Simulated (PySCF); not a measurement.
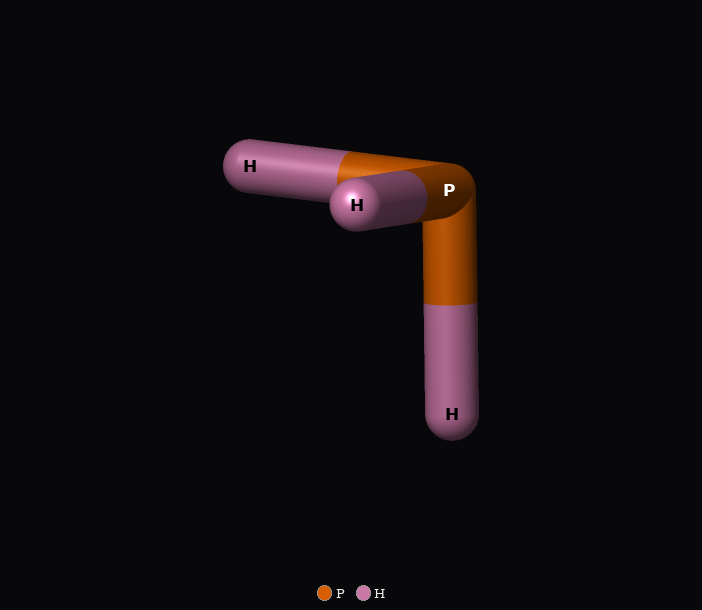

A stick model of a molecule.

Computed geometry: B3LYP/def2-TZVP optimisation.

Question: What is the molecular formula?

Answer: PH3, 4 atoms: 1 phosphorus and 3 hydrogen.

Question: Which point group does it belong to?

Answer: C3v.

Question: How many sets of symmetry-equivalent atoms are there?

Answer: 2: 1 P, 3 H.

The parts below concern this one geometry. Atoms keep their numbers from picture to picture.

Shape

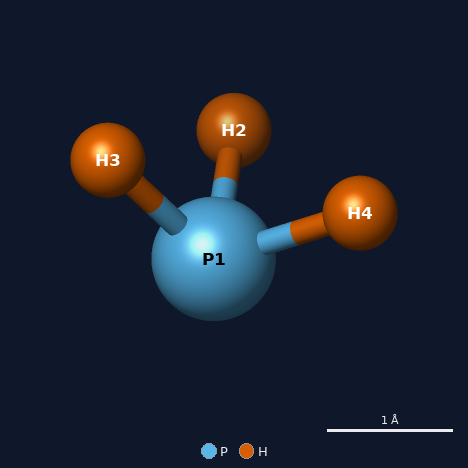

Atoms carry their numbers in the input.

Give the bond lengths.

| bond | length (Å) | order |
| --- | --- | --- |
| P1–H2 | 1.419 | single |
| P1–H3 | 1.419 | single |
| P1–H4 | 1.419 | single |

Vibrations

Harmonic vibrations computed with RKS-based B3LYP, P def2-TZVP, H def2-TZVP; non-relativistic; density fitting (PySCF 2.14.0) at a stationary point of the same level.

Question: List the wavenumbers.

Answer: 6 modes: 1022, 1142, 1142, 2388, 2395, 2395 cm⁻¹.

Thermal motion

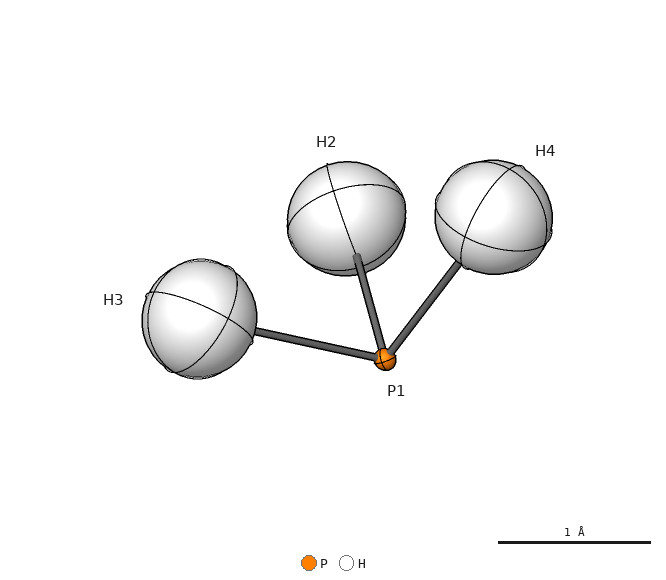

Displacement ellipsoids at the 50 % level, enlarged 3 times, from the internal vibrations of the free molecule (harmonic, no overall translation or rotation; no half-axis is drawn under 0.075 Å). Vibrations computed with RKS-based B3LYP, P def2-TZVP, H def2-TZVP; non-relativistic; density fitting (PySCF 2.14.0). Temperature: 0 K (zero-point motion alone).

List U_eq and the three principal root-mean-square amplitudes for each kind of atom.

```tsv
atom	U_eq (Å²)	rms amplitudes (Å)
P1	0.00002	0.004, 0.004, 0.006
H2, H3, H4	0.0072	0.082, 0.086, 0.086
```

Charges

The questions are on atomic polar tensor charges. Method: RKS-based B3LYP, P def2-TZVP, H def2-TZVP; non-relativistic; density fitting (PySCF 2.14.0).

List the atomic polar tensor charges.

| atom | value (e) |
| --- | --- |
| P1 | 0.29 |
| H2 | −0.10 |
| H3 | −0.10 |
| H4 | −0.10 |

Dipole moment

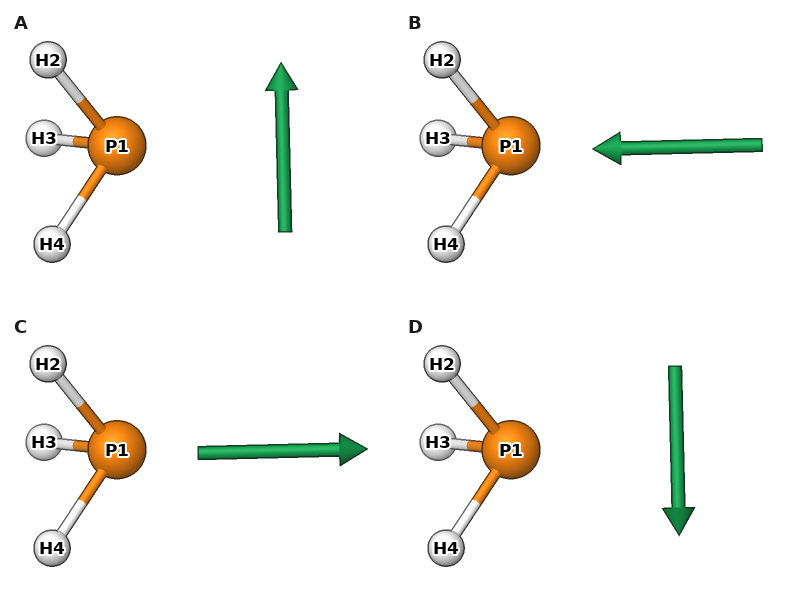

The same molecule four times, each with an arrow. Properties computed with RKS-based B3LYP, P def2-TZVP, H def2-TZVP; non-relativistic; density fitting (PySCF 2.14.0).

Question: Which arrow points along the dipole moment, from the negative to the positive end?

Answer: B. The dipole moment is 0.62 D; it points from the side of P1 to the side of H2, H3, H4 (the outermost atoms at the two ends).

Cost: the PySCF run behind this (4 atoms in its input) took 22 s (wall time) on 2 threads of Arm Neoverse V1. The host was shared with other jobs, which can slow a run.
